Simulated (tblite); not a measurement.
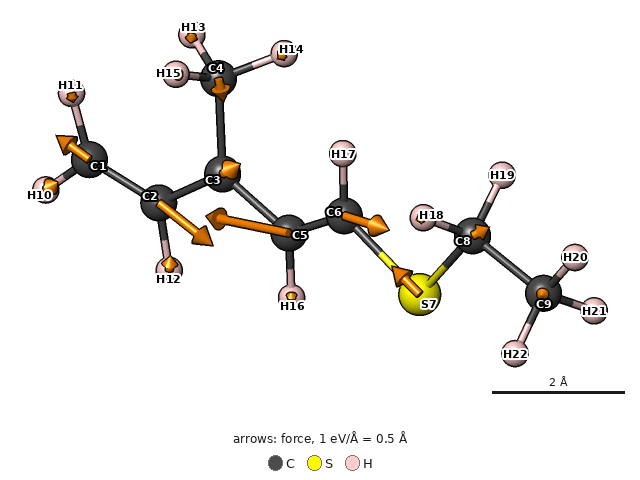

Starting geometry of C8H13S (charge +1) with the computed forces as orange arrows. The picture is a ball-and-stick view, seen from a free direction.

The calculation used tblite 0.8.0, GFN2-xTB geometry optimisation, gas phase. 

Q: Is this structure relaxed? If not, where do the atoms go?

A: It isn't relaxed: the largest force vector, on C5, is 3.48 eV/Å. The final displacements have little in common with the starting forces (cosine between the two patterns 0.10). Over 110 geometry steps the energy falls by 6.44 kcal/mol. The atom that moves furthest after the best rigid fit is H14 (0.71 Å). Largest moves by element: H 0.71 Å, C 0.14 Å, S 0.09 Å. Among the contacts that change: C3–C5 1.452 → 1.389 Å, C6–S7 1.738 → 1.679 Å, C3–C4 1.525 → 1.480 Å, C5–C6 1.344 → 1.384 Å. Among the angles between lasting bonds that change: C2–C3–C5 122.1° → 117.1°, C4–C3–C5 119.6° → 123.6°, C1–C2–C3 128.4° → 125.3°. Among other motions, groups turn about C3–C4 by about 30°.

Time and hardware: the GFN2-xTB geometry optimisation behind this (22 atoms in its input) took 1.4 s (wall time) on one thread of Intel Xeon at 2.7 GHz, with a peak memory of 0.18 GiB. The host was shared, so the time is rough.
